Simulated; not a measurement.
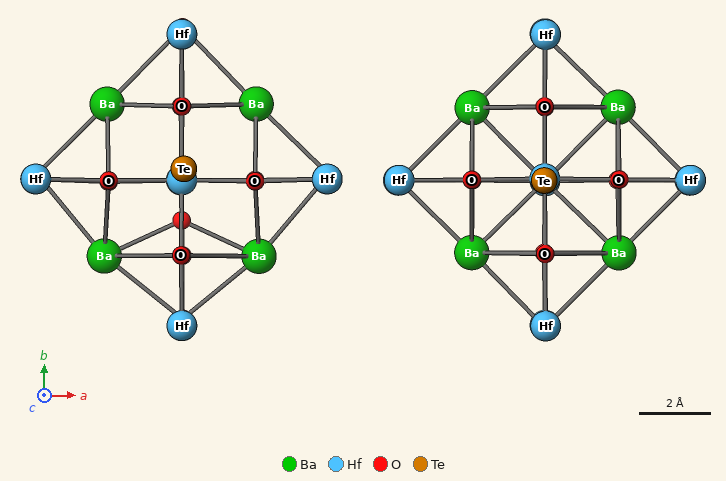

Two geometries of a defect cell of composition Ba8Hf8O23Te (cell charge −1), drawn at one scale. One is the start of a relaxation, the other its converged end. The picture is a ball-and-stick view of the atoms within 5.0 Å of the atom that moves most (axes of the cell of the calculation (origin shifted)), seen along the c axis.

All numbers below come from DFT, PBEsol, PAW, plane waves. Set-up: plane-wave cutoff 420 eV; k-point mesh 1 × 1 × 1; mesh shifted by (0.25, 0.25, 0.25); collinear spin; atoms relaxed in a fixed cell; force threshold 0.03 eV/Å; at most 80 steps.

**Which of the two is the end point?**

The left one is the relaxed one. The atom that moves furthest is an O atom (1.12 Å along −b). By element the largest moves are O 1.12 Å, Hf 0.48 Å, Te 0.34 Å, Ba 0.29 Å. The cell stays as it was. Some distances before and after: Ba–O 2.946 → 3.939 Å, Ba–O 2.967 → 3.943 Å, Hf–Hf 4.156 → 3.199 Å, Hf–Te 2.060 → 2.579 Å. Bonds break, among them: Ba–O (2.95 → 3.94 Å), Ba–O (2.97 → 3.94 Å). Among the angles between lasting bonds that change: Hf–O–Hf 178.0° → 108.5°, Ba–O–Ba 91.5° → 130.5°, O–Hf–O 89.4° → 127.5°. Over 12 geometry steps the energy falls by 8.906 eV per cell of the calculation. Largest force component: 22 eV/Å at the start, 0.026 eV/Å at the end.

Limits of the set-up: the periodic images lie only 8.3 Å apart, so the values are limited by the cell's size; the cell is charged, on a uniform background, and energies carry no finite-size correction.

The PBEsol relaxation behind this (40 atoms in its input) took 15 s of wall time on one NVIDIA GB200 GPU, with 8 threads of Arm Neoverse V2. The command was `dft run in.yaml --threads 8 --pin off --max-ram 118750MiB --runs-dir r --events-out ev --progress --plain --backend cuda --devices 0, --max-vram 170GiB`. The host was shared, so the time is rough. The program was a development build.
